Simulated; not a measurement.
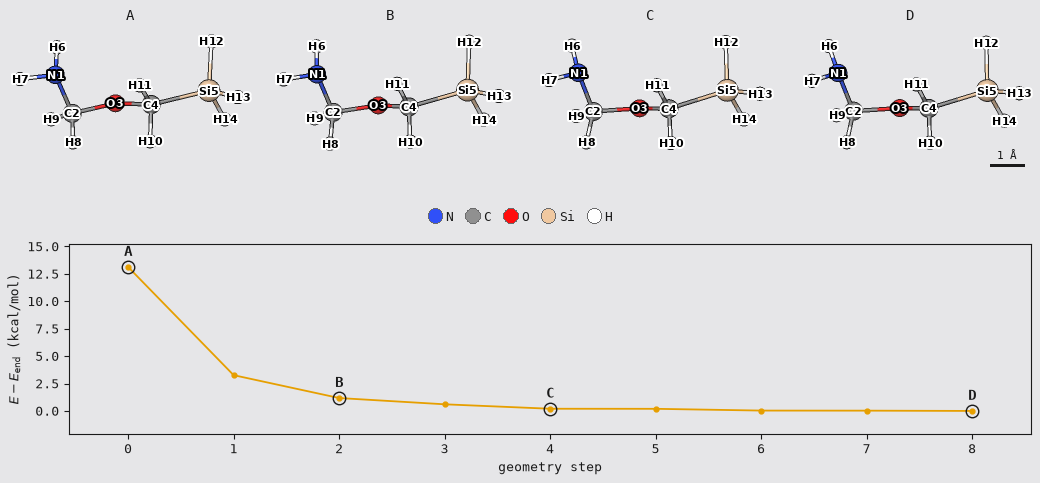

Frames of a relaxation of C₂H₉NOSi (coarse preliminary run), marked on the history of the run. A ball-and-stick model, seen face on.

The start comes from a force field.

These are results of RKS PBE-D4/def2-SVP, not measurements.

The input:
```yaml
crystal:
  periodic: [false, false, false]
  atoms:
    - {symbol: N, position_ang: [-1.066500, 1.709500, 0.994600]}
    - {symbol: C, position_ang: [-1.459400, 0.857700, -0.101600]}
    - {symbol: O, position_ang: [-0.308100, 0.335800, -0.694300]}
    - {symbol: C, position_ang: [0.353000, -0.741900, 0.077200]}
    - {symbol: Si, position_ang: [1.892900, -1.472900, -0.576500]}
    - {symbol: H, position_ang: [-0.419900, 2.421300, 0.621000]}
    - {symbol: H, position_ang: [-1.905500, 2.312400, 1.226000]}
    - {symbol: H, position_ang: [-2.087000, 0.078300, 0.227800]}
    - {symbol: H, position_ang: [-1.972100, 1.440700, -0.839700]}
    - {symbol: H, position_ang: [-0.457800, -1.560400, 0.134200]}
    - {symbol: H, position_ang: [0.442200, -0.417800, 1.131000]}
    - {symbol: H, position_ang: [2.989200, -0.433400, -0.561900]}
    - {symbol: H, position_ang: [2.286900, -2.553800, 0.304800]}
    - {symbol: H, position_ang: [1.699200, -2.004700, -1.913800]}
basis:
  gaussian: {orbitals: def2-SVP}
hamiltonian: {xc: pbe, dispersion: d4}
relax: {f_tol: 0.03, max_steps: 200}
```

Run as
```bash
dft run in.yaml --threads 4 --pin off --events-out ev --progress --plain --max-ram 10444MiB
```

**Describe the path.**

The largest move after the best rigid fit is that of H7, 0.58 Å. By element the largest moves are H 0.58 Å, O 0.19 Å, C 0.17 Å, N 0.14 Å, Si 0.05 Å. Among the contacts that change: C4–Si5 1.826 → 1.901 Å, C2–H8 1.053 → 1.119 Å, O3–C4 1.481 → 1.422 Å, Si5–H13 1.449 → 1.507 Å. Bond angles that change, for instance: O3–C4–Si5 118.8° → 108.0°, H6–N1–H7 100.5° → 108.9°, O3–C4–H10 103.2° → 111.3°. Among other motions, groups turn about N1–C2 by about 40°. Over 8 geometry steps the energy falls by 13.1 kcal/mol. The largest force component goes from 3.7 to 0.025 eV/Å. Cost: 13 s on 4 threads of Arm Neoverse V2 (shared host). From step 0 to 2: H atoms move most (0.22 Å), energy −12.0 kcal/mol. From step 2 to 4: H7 moves most (0.24 Å), energy −0.98 kcal/mol. From step 4 to 8: H7 moves most (0.13 Å), energy −0.20 kcal/mol.

```tsv
step	E − E(0), kcal/mol	largest force component, eV/Å
0	0.00	3.7299
1	-9.87	1.1591
2	-11.95	0.3369
3	-12.52	0.3112
4	-12.93	0.2733
5	-12.93	0.4833
6	-13.10	0.0739
7	-13.10	0.0691
8	-13.13	0.0247
```
